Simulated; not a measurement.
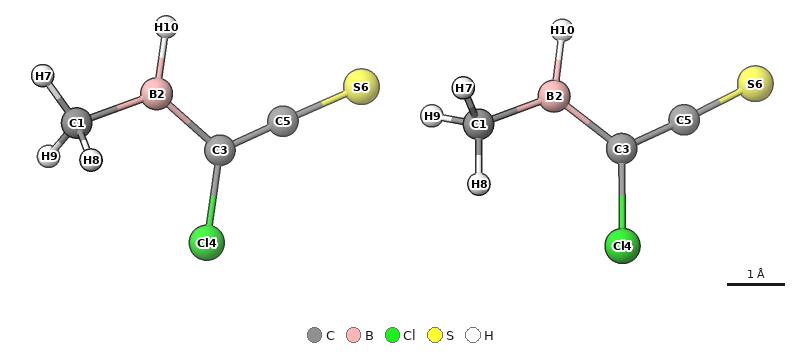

Two geometries of C3H4BClS (coarse preliminary run), drawn at one scale. One is the start of a relaxation, the other its converged end. Style: ball-and-stick. Shown at a tilt.

The calculation used RKS PBE-D4/def2-SVP. (force threshold 0.03 eV/Å; at most 200 steps)

Which geometry has the lower energy?

Answer. The right one is the relaxed one. The start comes from a force field. H9 moves most after the best rigid fit: 0.78 Å. Largest moves by element: H 0.78 Å, Cl 0.57 Å, C 0.16 Å, S 0.13 Å, B 0.13 Å. Near-neighbour distances that change, for instance: C3–Cl4 1.653 → 1.767 Å, C5–S6 1.630 → 1.560 Å, C1–B2 1.624 → 1.567 Å, B2–C3 1.593 → 1.537 Å. Among the angles between lasting bonds that change: B2–C1–H8 106.1° → 114.6°, H7–C1–H9 110.8° → 104.9°, C3–B2–H10 120.6° → 116.0°. Among other motions, groups turn about C1–B2 by about 55°. Over 24 accepted moves (27 points after the start) the energy falls by 0.524 eV. Largest force component: 4.8 eV/Å at the start, 0.0055 eV/Å at the end. The line search rejected the trial steps at points 10, 13, 22 of the run, counted from 0. The forces were under the threshold at step 8 (counted from 0), but the run went on from there.

Timing: the run behind this (10 atoms in its input) took 59 s of wall time on 4 threads of Arm Neoverse N1. The command was `dft run in.yaml --threads 4 --pin off --events-out ev --progress --plain --max-ram 10444MiB`. The host was shared, so the time is rough. The program was a development build.
